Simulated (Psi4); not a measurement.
PN: frequency calculation (part 1 of 4)

System: PN (phosphorous nitride), SMILES N#P.
Method: B3LYP/6-31G, RKS, dispersion D3(BJ) (Psi4 1.11).

The geometry was optimised with B3LYP/6-31G.

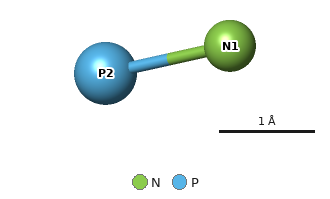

**Figure 1.** The input geometry (ball-and-stick view, seen at a tilt; atoms are numbered from 1 in the order of the input).

### Results in brief

```json
{"quantity": "outcome", "value": "converged"}
{"quantity": "total energy", "value": "−396.006125 hartree"}
{"quantity": "dispersion energy", "value": "−0.001593 hartree"}
{"quantity": "basis functions", "value": "22"}
{"quantity": "zero-point energy", "value": "0.002816 hartree"}
{"quantity": "dipole moment", "value": "2.30 D"}
{"quantity": "wavenumbers, lowest and highest", "value": "1236 cm⁻¹"}
{"quantity": "hardware", "value": "1 thread of Intel Xeon (Sapphire Rapids), 16 GiB of memory available, shared host"}
{"quantity": "wall time", "value": "8.4 s"}
{"quantity": "peak memory", "value": "0.24 GiB"}
```

### Input file (job.py)
```python
import psi4

psi4.set_memory('1600 MB')
psi4.set_num_threads(1)
psi4.set_output_file('output.dat', False)

molecule = psi4.geometry("""
0 1
N      0.000000     0.000000    -0.041985
P      0.000000     0.000000     1.509847
units angstrom
symmetry c1
""")

psi4.set_options({
    'basis': '6-31G',
    'reference': 'rks',
    't': 298.15,
    'rotational_symmetry_number': 1,
})

E, wfn = psi4.frequency('b3lyp-d3bj2b', return_wfn=True)
print(f'b3lyp-d3bj2b energy: {E:.10f} Eh')
print('wavenumbers / cm^-1:', wfn.frequencies().np.round(1))
for k in ('ZPVE', 'ENTHALPY', 'GIBBS FREE ENERGY'):
    print(f'{k}: {psi4.variable(k):.8f} Eh')
```

Launched with:
```bash
python job.py
```

### The program's output
```
Psi4 1.11 release

         ----------------------------------------------------------
                                   FINDIF
         ----------------------------------------------------------

  Using finite-differences of gradients to determine vibrational frequencies and
  normal modes. Resulting frequencies are only valid at stationary points.
    Generating geometries for use with 3-point formula.
    Displacement size will be 5.00e-03.
    Number of atoms is 2.
    Number of irreps is 1.
    Number of SALCs is 3.
    Translations projected? 1. Rotations projected? 0.
    Index of SALCs per irrep:
      1 :  0  1  2
    Number of SALCs per irrep:
      Irrep 1: 3
    Number of geometries (including reference) is 7.
    Number of displacements per irrep:
      Irrep 1: 6
 7 displacements needed ...

  //>>>>>>>>>>>>>>>>>>>>>>>>>>>>>>>>>>>//
  //    FiniteDifference Computations  //
  //<<<<<<<<<<<<<<<<<<<<<<<<<<<<<<<<<<<//

    -----------------------------------------------------------------------
                               Psi4 1.11 release

    h
    h
    h

    -----------------------------------------------------------------------

    Memory:     1.5 GiB
    Threads:    1
                ecpint, einsums, f̶o̶r̶t̶e̶, gauxc, gcp, g̶d̶m̶a̶, geometric, g̶p̶u̶_̶d̶f̶c̶c̶,
                i̶n̶t̶e̶g̶r̶a̶t̶o̶r̶x̶x̶, i̶p̶i̶, libefp, m̶d̶i̶, m̶p̶2̶d̶, m̶r̶c̶c̶, ooo,
                o̶p̶e̶n̶f̶e̶r̶m̶i̶o̶n̶p̶s̶i̶4̶, pcmsolver, p̶s̶i̶4̶f̶o̶c̶k̶c̶i̶, p̶s̶i̶x̶a̶s̶,
                p̶y̶e̶i̶n̶s̶u̶m̶s̶, r̶e̶s̶p̶, s̶i̶m̶i̶n̶t̶, s̶n̶s̶m̶p̶2̶,
                v̶2̶r̶d̶m̶_̶c̶a̶s̶s̶c̶f̶

gradient() will perform analytic gradient computation.

   => Loading Basis Set <=

    Name: 6-31G
    Role: ORBITAL
    Keyword: BASIS

   => B3LYP-D3(BJ): Empirical Dispersion <=

        s6 =       1.000000
        s8 =       1.988900
        a1 =       0.398100
        a2 =       4.421100

         ---------------------------------------------------------
                                   SCF
                              RKS Reference
                        1 Threads,   1525 MiB Core
         ---------------------------------------------------------

  ==> Geometry <==

    Molecular point group: c1
    Full point group: C_inf_v

    Geometry (in Bohr), charge = 0, multiplicity = 1:

       Center              X                  Y                   Z               Mass
    ------------   -----------------  -----------------  -----------------  -----------------
         N            0.000000000000     0.000000000000    -2.019522176388    14.003074004430
         P            0.000000000000     0.000000000000     0.913015296333    30.973761998420

  Running in c1 symmetry.

  Rotational constants: A = ************  B =      0.72590  C =      0.72590 [cm^-1]
  Rotational constants: A = ************  B =  21762.02741  C =  21762.02741 [MHz]
  Nuclear repulsion =   35.805169064918118

  Charge       = 0
  Multiplicity = 1
  Electrons    = 22
  Nalpha       = 11
  Nbeta        = 11

  ==> Algorithm <==

  SCF Algorithm Type is DF.
  DIIS enabled.
  MOM disabled.
  Fractional occupation disabled.
  Guess Type is SAD.
  Energy threshold   = 1.00e-08
  Density threshold  = 1.00e-08
  Integral threshold = 1.00e-12

  ==> Primary Basis <==

  Basis Set: 6-31G
    Blend: 6-31G
    Number of shells: 12
    Number of basis functions: 22
    Number of Cartesian functions: 22
    Spherical Harmonics?: false
    Max angular momentum: 1

  ==> DFT Potential <==

   => LibXC <=

    Version 7.1.2

   => Composite Functional: B3LYP-D3BJ2B <=

    B3LYP-d3bj2b Hyb-GGA Exchange-Correlation Functional

    Deriv               =              1
    GGA                 =           TRUE
    Meta                =          FALSE

    Exchange Hybrid     =           TRUE
    MP2 Hybrid          =          FALSE

   => Exchange Functionals <=

    0.0800   Slater exchange
    0.7200         Becke 88

   => Exact (HF) Exchange <=

    0.2000               HF

   => Correlation Functionals <=

    0.1900   Vosko, Wilk & Nusair (VWN5_RPA)
    0.8100   Lee, Yang & Parr

   => LibXC Density Thresholds  <==

    XC_HYB_GGA_XC_B3LYP:  1.00E-15

   => Molecular Quadrature <=

    Radial Scheme          =       TREUTLER
    Pruning Scheme         =           NONE
    Nuclear Scheme         =       TREUTLER

    Blocking Scheme        =         OCTREE
    BS radius alpha        =              1
    Pruning alpha          =              1
    Radial Points          =             75
    Spherical Points       =            302
    Total Points           =          42510
    Total Blocks           =            386
    Max Points             =            256
    Max Functions          =             22
    Weights Tolerance      =       1.00E-15

   => Loading Basis Set <=

    Name: (6-31G AUX)
    Role: JKFIT
    Keyword: DF_BASIS_SCF

  ==> Integral Setup <==

  DFHelper Memory: AOs need 0.001 GiB; user supplied 1.093 GiB.
  SCF_SUBTYPE=INCORE selected. In-core MEM_DF algorithm will be used.
  Using in-core AOs.

  ==> MemDFJK: Density-Fitted J/K Matrices <==

    J tasked:                   Yes
    K tasked:                   Yes
    wK tasked:                   No
    Memory [MiB]:              1119
    Algorithm:                 Core
    Schwarz Cutoff:           1E-12
    Mask sparsity (%):       0.4132
    Fitting Condition:        1E-10

   => Auxiliary Basis Set <=

  Basis Set: (6-31G AUX)
    Blend: CC-PVDZ-JKFIT
    Number of shells: 60
    Number of basis functions: 211
    Number of Cartesian functions: 211
    Spherical Harmonics?: false
    Max angular momentum: 3

  Cached 100.0% of DFT collocation blocks in 0.025 [GiB].

  Minimum eigenvalue in the overlap matrix is 4.6598620978E-02.
  Reciprocal condition number of the overlap matrix is 1.4848134080E-02.
    Using symmetric orthogonalization.

  ==> Pre-Iterations <==

  SCF Guess: Superposition of Atomic Densities via on-the-fly atomic UHF (no occupation information).

   -------------------------
    Irrep   Nso     Nmo
   -------------------------
     A         22      22
   -------------------------
    Total      22      22
   -------------------------

  ==> Iterations <==

                           Total Energy        Delta E     RMS |[F,P]|

   @DF-RKS iter SAD:  -395.51919825505081   -3.95519e+02   0.00000e+00
   @DF-RKS iter   1:  -395.65142310391059   -1.32225e-01   3.83150e-02 ADIIS/DIIS
   @DF-RKS iter   2:  -393.78658332758931    1.86484e+00   7.19504e-02 ADIIS/DIIS
   @DF-RKS iter   3:  -395.91777902856649   -2.13120e+00   1.93352e-02 ADIIS/DIIS
   @DF-RKS iter   4:  -396.00295630516058   -8.51773e-02   3.59267e-03 ADIIS/DIIS
   @DF-RKS iter   5:  -396.00605746136239   -3.10116e-03   5.35649e-04 ADIIS/DIIS
   @DF-RKS iter   6:  -396.00612311881423   -6.56575e-05   8.34283e-05 DIIS
   @DF-RKS iter   7:  -396.00612487694866   -1.75813e-06   6.83480e-06 DIIS
   @DF-RKS iter   8:  -396.00612488860344   -1.16548e-08   1.04365e-06 DIIS
   @DF-RKS iter   9:  -396.00612488886924   -2.65800e-10   1.08162e-08 DIIS
   @DF-RKS iter  10:  -396.00612488886918    5.68434e-14   2.59651e-10 DIIS
  Energy and wave function converged.

  ==> Post-Iterations <==

   Electrons on quadrature grid:
      Ntotal   =   21.9999993786 ; deviation = -6.214e-07

    Orbital Energies [Eh]
    ---------------------

    Doubly Occupied:

       1A    -77.133962     2A    -14.399619     3A     -6.623597
       4A     -4.783019     5A     -4.783019     6A     -4.781976
       7A     -0.881544     8A     -0.501643     9A     -0.340322
      10A     -0.340322    11A     -0.327507

    Virtual:

      12A     -0.095835    13A     -0.095835    14A      0.061591
      15A      0.224682    16A      0.282606    17A      0.282606
      18A      0.417178    19A      0.725867    20A      0.725867
      21A      0.726011    22A      1.129559

    Final Occupation by Irrep:
              A
    DOCC [    11 ]
    NA   [    11 ]
    NB   [    11 ]

  @DF-RKS Final Energy:  -396.00612488886918

   => Energetics <=

    Nuclear Repulsion Energy =             35.8051690649181182
    One-Electron Energy =                -616.5465052310491956
    Two-Electron Energy =                 208.9485733755855108
    DFT Exchange-Correlation Energy =     -24.2117689519449222
    Empirical Dispersion Energy =          -0.0015931463786632
    VV10 Nonlocal Energy =                  0.0000000000000000
    Total Energy =                       -396.0061248888691239

Computation Completed

Properties will be evaluated at   0.000000,   0.000000,   0.000000 [a0]

Properties computed using the SCF density matrix

 Multipole Moments:

 ------------------------------------------------------------------------------------
     Multipole            Electronic (a.u.)      Nuclear  (a.u.)        Total (a.u.)
 ------------------------------------------------------------------------------------

 L = 1.  Multiply by 2.5417464519 to convert [e a0] to [Debye]
 Dipole X            :          0.0000000            0.0000000            0.0000000
 Dipole Y            :          0.0000000            0.0000000            0.0000000
 Dipole Z            :          1.3463861           -0.4414258            0.9049603
 Magnitude           :                                                    0.9049603

 ------------------------------------------------------------------------------------

	total time  =          1 seconds =       0.02 minutes

         ------------------------------------------------------------
                                   SCF GRAD
         ------------------------------------------------------------

  ==> Geometry <==

    Molecular point group: c1
    Full point group: C_inf_v

    Geometry (in Bohr), charge = 0, multiplicity = 1:

       Center              X                  Y                   Z               Mass
    ------------   -----------------  -----------------  -----------------  -----------------
         N            0.000000000000     0.000000000000    -2.019522176388    14.003074004430
         P            0.000000000000     0.000000000000     0.913015296333    30.973761998420

  Nuclear repulsion =   35.805169064918118

  ==> Basis Set <==

  Basis Set: 6-31G
    Blend: 6-31G
    Number of shells: 12
    Number of basis functions: 22
    Number of Cartesian functions: 22
    Spherical Harmonics?: false
    Max angular momentum: 1

  ==> DFJKGrad: Density-Fitted SCF Gradients <==

    Gradient:                    1
    J tasked:                  Yes
    K tasked:                  Yes
    wK tasked:                  No
    Integrals threads:           1
    Memory [MiB]:             1144
    Schwarz Cutoff:          1E-12
    Fitting Condition:       1E-10

   => Auxiliary Basis Set <=

  Basis Set: (6-31G AUX)
    Blend: CC-PVDZ-JKFIT
    Number of shells: 60
    Number of basis functions: 211
    Number of Cartesian functions: 211
    Spherical Harmonics?: false
    Max angular momentum: 3

   => Molecular Quadrature <=

    Radial Scheme          =       TREUTLER
    Pruning Scheme         =           NONE
    Nuclear Scheme         =       TREUTLER

    Blocking Scheme        =         OCTREE
    BS radius alpha        =              1
    Pruning alpha          =              1
    Radial Points          =             75
    Spherical Points       =            302
    Total Points           =          42510
    Total Blocks           =            386
    Max Points             =            256
    Max Functions          =             22
    Weights Tolerance      =       1.00E-15

  -Total Gradient:
     Atom            X                  Y                   Z
    ------   -----------------  -----------------  -----------------
       1       -0.000000000000    -0.000000000000     0.000284070244
       2       -0.000000000000     0.000000000000    -0.000260783593

	total time  =          0 seconds =       0.00 minutes

    Psi4 run time: 0:00:01.11

    -----------------------------------------------------------------------
                               Psi4 1.11 release

    h
    h
    h

    -----------------------------------------------------------------------

    Memory:     1.5 GiB
    Threads:    1
                ecpint, einsums, f̶o̶r̶t̶e̶, gauxc, gcp, g̶d̶m̶a̶, geometric, g̶p̶u̶_̶d̶f̶c̶c̶,
                i̶n̶t̶e̶g̶r̶a̶t̶o̶r̶x̶x̶, i̶p̶i̶, libefp, m̶d̶i̶, m̶p̶2̶d̶, m̶r̶c̶c̶, ooo,
                o̶p̶e̶n̶f̶e̶r̶m̶i̶o̶n̶p̶s̶i̶4̶, pcmsolver, p̶s̶i̶4̶f̶o̶c̶k̶c̶i̶, p̶s̶i̶x̶a̶s̶,
                p̶y̶e̶i̶n̶s̶u̶m̶s̶, r̶e̶s̶p̶, s̶i̶m̶i̶n̶t̶, s̶n̶s̶m̶p̶2̶,
                v̶2̶r̶d̶m̶_̶c̶a̶s̶s̶c̶f̶

gradient() will perform analytic gradient computation.

  ==> Geometry <==

    Molecular point group: c1
    Full point group: C_inf_v

    Geometry (in Bohr), charge = 0, multiplicity = 1:

       Center              X                  Y                   Z               Mass
    ------------   -----------------  -----------------  -----------------  -----------------
         N           -0.001108819463     0.000000000000    -2.019522176388    14.003074004430
         P            0.000501291416     0.000000000000     0.913015296333    30.973761998420

  Running in c1 symmetry.

  Rotational constants: A = ************  B =      0.72590  C =      0.72590 [cm^-1]
  Rotational constants: A = ************  B =  21762.02085  C =  21762.02085 [MHz]
  Nuclear repulsion =   35.805163668071657

  Charge       = 0
  Multiplicity = 1
  Electrons    = 22
  Nalpha       = 11
  Nbeta        = 11

   => Molecular Quadrature <=

    Radial Scheme          =       TREUTLER
    Pruning Scheme         =           NONE
    Nuclear Scheme         =       TREUTLER

    Blocking Scheme        =         OCTREE
    BS radius alpha        =              1
    Pruning alpha          =              1
    Radial Points          =             75
    Spherical Points       =            302
    Total Points           =          42510
    Total Blocks           =            382
    Max Points             =            252
    Max Functions          =             22
    Weights Tolerance      =       1.00E-15

   => Auxiliary Basis Set <=

  Basis Set: (6-31G AUX)
    Blend: CC-PVDZ-JKFIT
    Number of shells: 60
    Number of basis functions: 211
    Number of Cartesian functions: 211
    Spherical Harmonics?: false
    Max angular momentum: 3

  Cached 100.0% of DFT collocation blocks in 0.025 [GiB].

  Minimum eigenvalue in the overlap matrix is 4.6598637730E-02.
  Reciprocal condition number of the overlap matrix is 1.4848140262E-02.
    Using symmetric orthogonalization.

  ==> Iterations <==

                           Total Energy        Delta E     RMS |[F,P]|

   @DF-RKS iter SAD:  -395.51919797318914   -3.95519e+02   0.00000e+00
   @DF-RKS iter   1:  -395.65142310615050   -1.32225e-01   3.83150e-02 ADIIS/DIIS
   @DF-RKS iter   2:  -393.78658272449451    1.86484e+00   7.19504e-02 ADIIS/DIIS
   @DF-RKS iter   3:  -395.91777899721916   -2.13120e+00   1.93352e-02 ADIIS/DIIS
   @DF-RKS iter   4:  -396.00295629983765   -8.51773e-02   3.59267e-03 ADIIS/DIIS
   @DF-RKS iter   5:  -396.00605746194401   -3.10116e-03   5.35649e-04 ADIIS/DIIS
   @DF-RKS iter   6:  -396.00612311953029   -6.56576e-05   8.34284e-05 DIIS
   @DF-RKS iter   7:  -396.00612487766819   -1.75814e-06   6.83482e-06 DIIS
   @DF-RKS iter   8:  -396.00612488932290   -1.16547e-08   1.04365e-06 DIIS
   @DF-RKS iter   9:  -396.00612488958888   -2.65970e-10   1.08162e-08 DIIS
   @DF-RKS iter  10:  -396.00612488958922   -3.41061e-13   2.59655e-10 DIIS
  Energy and wave function converged.

  ==> Post-Iterations <==

   Electrons on quadrature grid:
      Ntotal   =   21.9999993786 ; deviation = -6.214e-07

    Final Occupation by Irrep:
              A
    DOCC [    11 ]
    NA   [    11 ]
    NB   [    11 ]

  @DF-RKS Final Energy:  -396.00612488958922

   => Energetics <=

    Nuclear Repulsion Energy =             35.8051636680716570
    One-Electron Energy =                -616.5464945001428987
    Two-Electron Energy =                 208.9485679131369125
    DFT Exchange-Correlation Energy =     -24.2117688242813109
    Empirical Dispersion Energy =          -0.0015931463735245
    VV10 Nonlocal Energy =                  0.0000000000000000
    Total Energy =                       -396.0061248895892163

Computation Completed

Properties will be evaluated at   0.000000,   0.000000,   0.000000 [a0]

Properties computed using the SCF density matrix

 Multipole Moments:

 ------------------------------------------------------------------------------------
     Multipole            Electronic (a.u.)      Nuclear  (a.u.)        Total (a.u.)
 ------------------------------------------------------------------------------------
```
